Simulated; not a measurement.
**Single-point calculation, with input and output: AcBr$_{2}$**

AcBr$_{2}$ (I4mm, 3 atoms in the cell), computed with DFT PBE, scalar-relativistic, plane waves, PAW, no spin polarisation.

The structure was built on a prototype by a generator; it need not be a known phase. It belongs to a series of runs on one base structure; here: atom 3 (Br) moved 0.08 A along z. Figures and captions count atoms from 1; the log counts them from 0 in places.

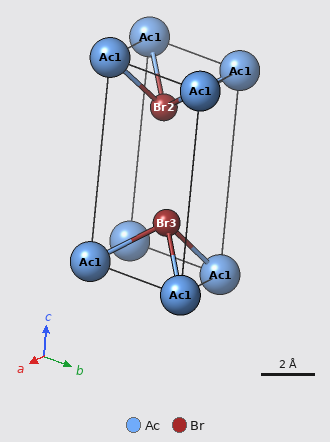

Fig. 1: The structure as given in the input (ball-and-stick view of the reduced cell, seen slightly off an axis; atoms are numbered from 1 in the order of the input). Near neighbours in the crystal (not all of them lie inside the picture): Ac has 8 Br at 3.27 to 3.31 Å; Br has 4 Ac at 3.27 to 3.31 Å.

### Input file
```yaml
crystal:
  lattice:
    - [-1.9315385181, 1.9315385181, 7.3226878187]
    - [1.9315385181, -1.9315385181, 7.3226878187]
    - [1.9315385181, 1.9315385181, -7.3226878187]
  atoms:
    - { symbol: Ac, position: [0.0, 0.0, 0.0] }
    - { symbol: Br, position: [0.3776516062, 0.3776516062, 0.0] }
    - { symbol: Br, position: [0.6278108689, 0.6278108689, 0.0] }
basis:
  ecutwfc: 600
  ecutrho_ratio: 5
kpoints:
  mp_grid: { grid: [12, 12, 12] }
hamiltonian:
  xc: pbe
scf:
  occupations: { method: gaussian, width: 0.05 }
output:
  forces: true
  stress: true
  eigenvalues: true
  write_density: true
  write_potential: true
  elf: true
  volumetric_format: npy
```

Launch command:
```bash
dft run input.yaml --threads 2 --pin off --max-ram 3072MiB --backend cpu --events-out ev --progress --plain --runs-dir out
```

### The program's output
```
basis.fft_grid_basis auto: the FFT boxes are laid along the combinations [[1, -1, 0], [0, 1, 0], [1, 0, 1]] of the cell's own vectors, 5.463, 7.816 and 3.863 Å long. The dense box has 50×72×36 points. Along the cell's own vectors, as sized, it would have 72×72×72, 2.88 times as many. Of the 8 symmetry operations that the crystal satisfies within crystal.symmetry.tolerance (time reversal apart; of a slab, those that keep its plane) the dense box along the cell's own vectors carries 8, and the one as laid loses 7 of those. basis.fft_grid_basis: typed keeps the cell's own vectors: state it where this run's energies or levels are differenced outside the engine with another run's, or held beside a run that keeps those vectors. Those combinations have planes normal to reciprocal vector 3, as the cell's own vectors have. Each planar average written beside output.write_density, output.write_potential has a row for each plane of the box: 36. The volumetric files lie along those combinations, not along the cell's own vectors: a cube or XSF file states them, and fields.json those of NumPy files.
Engine: dft, aarch64-unknown-linux-gnu
Pseudopotentials: kind: paw
Pseudopotential: Ac, paw, valence charge 21, recommended cutoff 590 eV (normal), Ac.paw
Pseudopotential: Br, paw, valence charge 7, recommended cutoff 420 eV (normal), Br.paw
Functional definition: PBE
  parameter kappa = 0.804
  parameter beta = 0.06672455060314922
  exchange = pbe_x(kappa = kappa, mu = beta*pi^2/3)
  correlation = pbe_c(beta = beta)
Crystal: 3 atoms, lattice volume = 109.279 Å³
Basis set: ecut = 600 eV, 3621 PW (Γ), FFT grids on a1−a2, a2, a1+a3, exchange–correlation on 100×144×72 points (8 copies of the dense FFT grid, shifted against one another)
Bands: 22, of which v1, the nominal top of the filled ones, is band 18 counted from 1 (17 counted from 0)
Symmetry: 8 space group operations
Space group: I4mm (ITA 107), of the structure as read, at distance tolerance 4.8e-5 Å
k-points: 163 of 1728 (time reversal used)
Non-local potential: Ac, projectors of the file, l = 0: 3, l = 1: 3, l = 2: 3, l = 3: 3
Non-local potential: Br, projectors of the file, l = 0: 2, l = 1: 2, l = 2: 2
PAW form: soft (Blöchl's): semilocal exchange-correlation on the pseudo side does not see the compensation charge
PAW one-centre angular grid: Ac, 590 points (default); XC on 64 Gauss nodes
PAW one-centre angular grid: Br, 110 points (default); XC on 64 Gauss nodes
Initial density: superposition of atomic densities (chi_scale 0.1, normalization cell, long waves kept (reshape's long-wave potential 0.15 eV rms))
Initial wavefunctions: pseudopotential atomic-orbital guess
Functional: x = pbe(κ = 0.804, μ = 0.2195149727645171), c = pbe(β = 0.06672455060314922)
SCF iter   1: F=—  HF=-21612.267221 eV  |F-HF|=—  |Δ(HF+E_count)|=         —  Δρ=7.72e-2  dr2=3.11e1  ethr=3.10e-3  ⟨swp⟩=13.6  Hψ=28357  notcnv=0
preconditioner: auto → LDOS  [metal: Δε(μ)=0.010 eV  Ē_g=6.325 eV  σ=0.050 eV  W_gap=0.11  n_scr=20 (ndim 8)  ℏωp=14.6 eV  f_vac=0.112  D(μ)=1.25/eV (n_scr^D=2)  β→1.0]
SCF iter   2: F=—  HF=-21608.765534 eV  |F-HF|=—  |Δ(HF+E_count)|=    3.50e0  Δρ=6.62e-2  dr2=1.21e1  ethr=3.10e-3  ⟨swp⟩=9.0  Hψ=17115  notcnv=0  defer=75
SCF iter   3: F=—  HF=-21606.100387 eV  |F-HF|=—  |Δ(HF+E_count)|=    2.67e0  Δρ=1.67e-2  dr2=3.13e-1  ethr=3.10e-3  ⟨swp⟩=8.2  Hψ=13543  notcnv=0  defer=83
SCF iter   4: F=—  HF=-21606.158003 eV  |F-HF|=—  |Δ(HF+E_count)|=   5.76e-2  Δρ=7.35e-3  dr2=7.81e-2  ethr=8.95e-4  ⟨swp⟩=5.4  Hψ=8553  notcnv=0  defer=85
SCF iter   5: F=—  HF=-21606.157776 eV  |F-HF|=—  |Δ(HF+E_count)|=   2.27e-4  Δρ=2.39e-3  dr2=1.62e-2  ethr=2.23e-4  ⟨swp⟩=3.1  Hψ=6045  notcnv=0  defer=72
SCF iter   6: F=—  HF=-21606.156067 eV  |F-HF|=—  |Δ(HF+E_count)|=   1.71e-3  Δρ=8.06e-4  dr2=1.62e-3  ethr=4.62e-5  ⟨swp⟩=3.6  Hψ=6152  notcnv=0  defer=66
SCF iter   7: F=—  HF=-21606.155758 eV  |F-HF|=—  |Δ(HF+E_count)|=   3.08e-4  Δρ=2.08e-4  dr2=4.86e-5  ethr=4.64e-6  ⟨swp⟩=2.1  Hψ=5008  notcnv=0  defer=58
SCF iter   8: F=—  HF=-21606.155701 eV  |F-HF|=—  |Δ(HF+E_count)|=   5.73e-5  Δρ=4.29e-5  dr2=2.59e-6  ethr=1.39e-7  ⟨swp⟩=2.2  Hψ=6628  notcnv=0  defer=58
SCF iter   9: F=—  HF=-21606.155701 eV  |F-HF|=—  |Δ(HF+E_count)|=   5.17e-7  Δρ=1.85e-5  dr2=6.94e-7  ethr=7.40e-9  ⟨swp⟩=2.0  Hψ=5387  notcnv=0  defer=56
SCF iter  10: F=-21606.155701 eV  HF=-21606.155701 eV  |F-HF|=7.09e-10  |Δ(HF+E_count)|=   7.37e-8  Δρ=4.14e-6  dr2=2.99e-8  ethr=2.86e-10  ⟨swp⟩=19.1  Hψ=42612  notcnv=0
SCF 1 converged in 10 iterations: F = -21606.155701 eV  dr2 = 2.99e-8
  Residual-converged pass: ⟨swp⟩=1.0  Hψ=4246  notcnv=0  max |occ|·‖R‖ = 7.0e-9 eV (tolerance 1.0e-8 eV)  dr2=2.99e-8  dr2_onsite=1.89e-10  max |Δocc| = 9.0e-12
  greatest PAW one-centre occupation: 0.995 electrons in one spin orbital (limit 2), on the Ac atom at site 0 (counted from 0), in its partial waves of l = 2
```

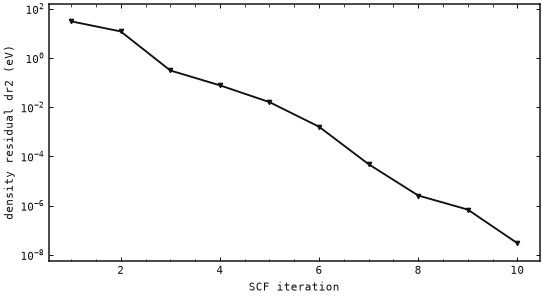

Fig. 2: Convergence of the self-consistent field: density residual dr2 against the SCF iteration. The residual falls at every step.

```
SCF converged after 10 iterations
Free energy (F): -21606.155701 eV
Harris-Foulkes:  -21606.155701 eV  (|F-HF|=7.09e-10)
Internal energy: -21606.152851 eV  (E = F + TS)
E sigma→0 (E₀):  -21606.154276 eV
Entropy (-TS):   -0.002851 eV (-0.950 meV/atom)
Fermi energy:    8.670422 eV
--- Per-component energies (eV) ---
  E_band       = -756.267389
  E_kinetic    = 663.312536
  E_local      = -5090.584332  (includes V_loc(G=0)·N_el)
  E_nonlocal   = 770.780093
  E_hartree    = 1895.446685
  E_xc         = -1147.290403
  E_vxc        = -430.285926  (∫ρ·V_xc dr)
  E_paw        = -16144.515664  (= ΣΔE_a)
  E_vpaw       = -460.386240  (= ΣTr[D̂ρ^β])
  E_aug_tail   = 0.000652  (compensation charges beyond the density's cutoff)
  E_ewald      = -2553.302417
  E_smearing   = -0.002851  (= −TS)
  E_closure    = -0.000000  (closes the sum)
  Σ components = -21606.155701   (vs F -21606.155701, Δ=0.00e0)
--- Forces (eV/Å), atoms counted from 1 ---
  atom   1  Ac    -0.00000000     0.00000000     0.21840601
  atom   2  Br     0.00000000     0.00000000     0.06866324
  atom   3  Br    -0.00000000    -0.00000000    -0.28688730
  max |Σ_I F_I| component: 1.82e-4 eV/Å
--- Stress (GPa, compression-positive) ---
       -0.341781       0.000000      -0.000000
        0.000000      -0.341781      -0.000000
       -0.000000      -0.000000      -0.914941
  P = ⅓ Tr σ = -0.5328 GPa (-5.328 kbar)
--- Band table (eV; the first three rows and the last of 163) ---
  k-point 0: bands = ["-67.2128", "-67.2055", "-67.2055", "-67.1601", "-67.1188", "-27.9699", "-9.0624", "-8.4632", "-7.2806", "-7.2806", "-6.9112", "2.1531", "4.0680", "4.0680", "4.4701", "4.4701", "4.5107", "7.0751", "8.9137", "9.4125", "10.7495", "12.1055"]
  k-point 1: bands = ["-67.2128", "-67.2055", "-67.2055", "-67.1601", "-67.1188", "-27.9634", "-8.9976", "-8.5605", "-7.3427", "-7.1873", "-6.9768", "2.2988", "3.9178", "3.9999", "4.1804", "4.3457", "4.5109", "7.4127", "9.3563", "9.4897", "10.9240", "11.5904"]
  k-point 2: bands = ["-67.2127", "-67.2055", "-67.2055", "-67.1601", "-67.1186", "-27.9459", "-8.8519", "-8.6838", "-7.5074", "-7.1518", "-7.0515", "2.6616", "3.4158", "3.5511", "4.0719", "4.0851", "4.4400", "8.2772", "9.4924", "10.2161", "11.0727", "11.2785"]
  k-point 162: bands = ["-67.2128", "-67.2055", "-67.2055", "-67.1601", "-67.1188", "-27.9699", "-9.0900", "-8.4167", "-7.2807", "-7.2807", "-6.9351", "2.5094", "3.8477", "4.1265", "4.1265", "4.4072", "4.4072", "7.0686", "9.1179", "9.9923", "10.8009", "11.5478"]
```

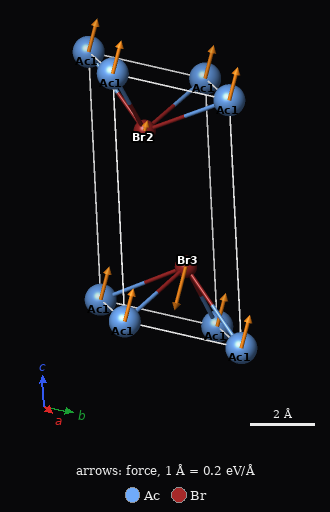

Fig. 3: Forces on the atoms as orange arrows (ball-and-stick view of the reduced cell, seen slightly off an axis; atoms are numbered from 1 in the order of the input). The largest act on Br3 (0.29 eV/Å); Ac1 (0.22 eV/Å). The geometry is not a stationary point of this energy.

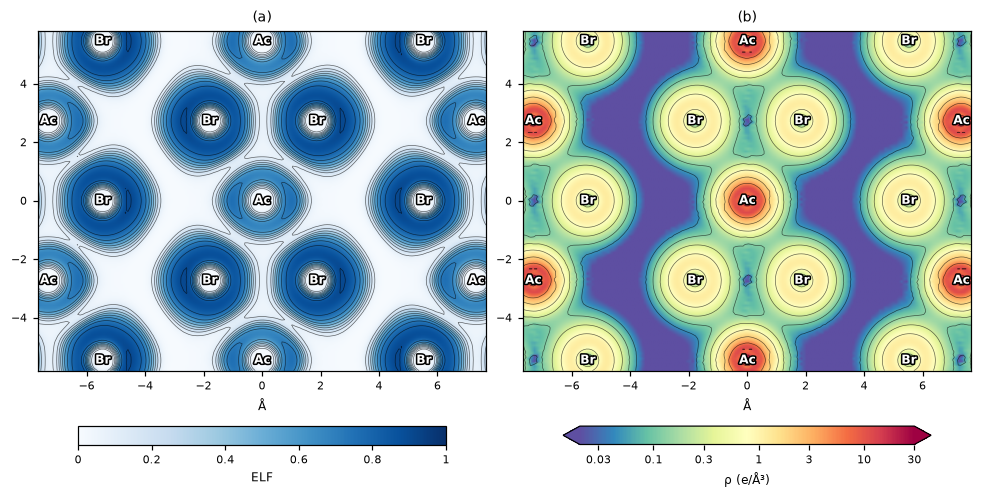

Fig. 4: (a) electron localisation function; (b) valence charge density (pseudo) on the (11̄0) plane of the conventional cell. The section cuts through Ac and Br sites. Ac–Br (3.27 Å): ρ at the midpoint is about 0.16 e/Å³; the ELF peaks at about 0.85 in the valence shell of Br, 0.9 Å from its nucleus, and drops to about 0.10 between the two atoms; no shared pair; the contact is polar. Ac–Br (3.31 Å): the density is about 0.15 e/Å³ at the midpoint; the ELF peaks at about 0.90 in the valence shell of Br, 0.9 Å from its nucleus, and drops to about 0.10 between the two atoms (a polar contact without a shared pair, in a metal). Away from the nuclei the density in this plane falls to 0.002 e/Å³ at its lowest. The strong features right at Ac lie inside the PAW spheres (semicore, d or f shells) and say nothing about bonding. In a PAW calculation such maps are meaningful between the atoms, not at the nuclei.

### Results in brief

```json
{"quantity": "outcome", "value": "converged"}
{"quantity": "space group (tolerance 0.01 Å)", "value": "I4mm (107)"}
{"quantity": "electrons treated", "value": "35"}
{"quantity": "free energy", "value": "−21606.1557 eV"}
{"quantity": "Fermi energy", "value": "8.670 eV"}
{"quantity": "gap on the k-point mesh", "value": "none (metallic)"}
{"quantity": "pressure", "value": "−0.53 GPa"}
{"quantity": "largest force (length of the vector)", "value": "0.287 eV/Å"}
{"quantity": "hardware", "value": "2 threads of Arm Neoverse V2, 24 GiB of memory available, shared host"}
{"quantity": "wall time", "value": "52 s (CPU time 1.7 min)"}
{"quantity": "peak memory", "value": "0.94 GiB"}
```

Spin–orbit coupling is left out, which matters for Ac. The cell holds an odd number of electrons but the run has no spin polarisation, so it comes out as a metal.
